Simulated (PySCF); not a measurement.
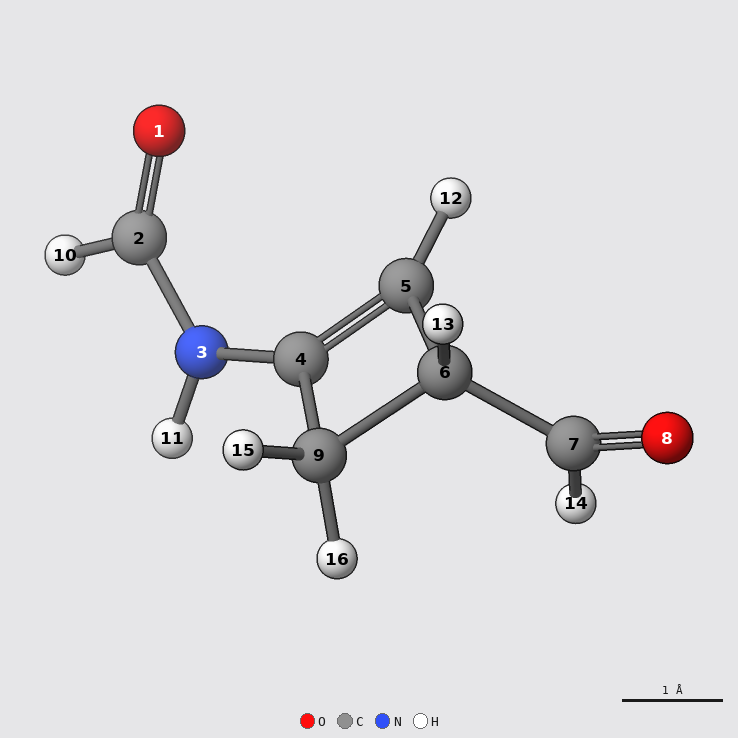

The view is orthographic, and the bar gives the scale. Geometry: an image of a reaction path computed with GFN2-xTB, not a minimum.

Write Cartesian coordinates in Å in the frame of the picture: x to the right, y up, z towards the viewer, origin at the mean of the atomic positions.

```xyz
16
C6H7NO2
O   -1.86   2.34  -1.14
C   -2.06   1.26  -1.63
N   -1.43   0.11  -1.29
C   -0.43   0.04  -0.32
C    0.63   0.78  -0.01
C    1.02  -0.10   1.16
C    2.32  -0.82   0.96
O    3.26  -0.76   1.70
C   -0.25  -0.94   0.81
H   -2.81   1.09  -2.43
H   -1.73  -0.76  -1.71
H    1.08   1.66  -0.42
H    1.00   0.39   2.14
H    2.34  -1.42   0.04
H   -1.01  -0.88   1.58
H   -0.07  -1.98   0.55
```

Time and hardware: the PBE0/pcSseg-1 NMR shielding run behind this (16 atoms in its input) took 48 s of wall time on one thread (processor not recorded).
